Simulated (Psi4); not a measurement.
# Stability calculation, with input and output: BSiH₄ (charge −1)

The run: stability calculation of BSiH₄, charge −1. Method and program: HSE06/DZP, UKS, dispersion D4 (Psi4 1.11).

The geometry is that of the parent species in another charge or spin state. The geometry comes from this level: GFN2-xTB.

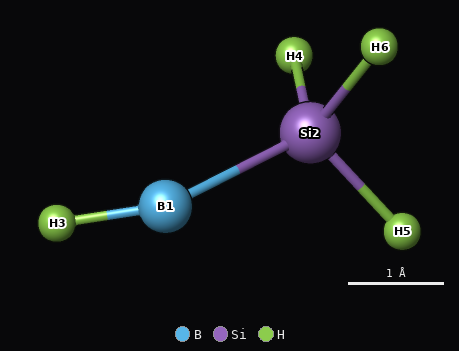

Figure 1. The input geometry (ball-and-stick view, seen at a tilt; atoms are numbered from 1 in the order of the input). Bond lengths as drawn: B–H 1.16 Å, B–Si 1.91 Å and H–Si 1.48 Å.

Input file (calc.in)
```
memory 1600 MB

molecule mol {
  -1 1
  B
  Si 1 1.907844
  H 1 1.157616 2 148.29837
  H 2 1.482655 1 119.76199 3 2.35337
  H 2 1.47571 4 103.49692 1 124.31908
  H 2 1.475812 5 106.26717 4 -108.55819
  symmetry c1
}

set {
  reference uks
  stability_analysis follow
}

energy_value, wavefunction = energy("hse06-d4/DZP", return_wfn=True)
print_variables()
```

Run on 1 thread of Intel Xeon (Sapphire Rapids), 64 GiB of memory available, shared host.

Command:
```bash
psi4 calc.in calc.out -n 1
```

Output
```
Psi4 1.11 release

psi4.driver.p4util.exceptions.ValidationError: Stability analysis root following is only available for unrestricted Hartree--Fock, not present UKS

Printing out the relevant lines from the Psithon --> Python processed input file:
      symmetry c1
    ""","mol")
    core.IO.set_default_namespace("mol")
    core.set_global_option("REFERENCE", "uks")
    core.set_global_option("STABILITY_ANALYSIS", "follow")
--> energy_value, wavefunction = energy("hse06-d4/DZP", return_wfn=True)
    print_variables()

!----------------------------------------------------------------------------------!
!                                                                                  !
!  Stability analysis root following is only available for unrestricted Hartree--  !
!     Fock, not present UKS                                                        !
!                                                                                  !
!----------------------------------------------------------------------------------!

    Psi4 run time: 0:00:00.11
```

Outcome

```tsv
quantity	value
outcome	refused by the program
```

The program refused the input: “Stability analysis root following is only available for unrestricted Hartree-- Fock, not present UKS”

The Psi4 run behind this (6 atoms in its input) lasted 0.94 s of wall time on one thread of Intel Xeon Platinum 8488C (Sapphire Rapids). The machine was shared with other jobs, which can slow a run.
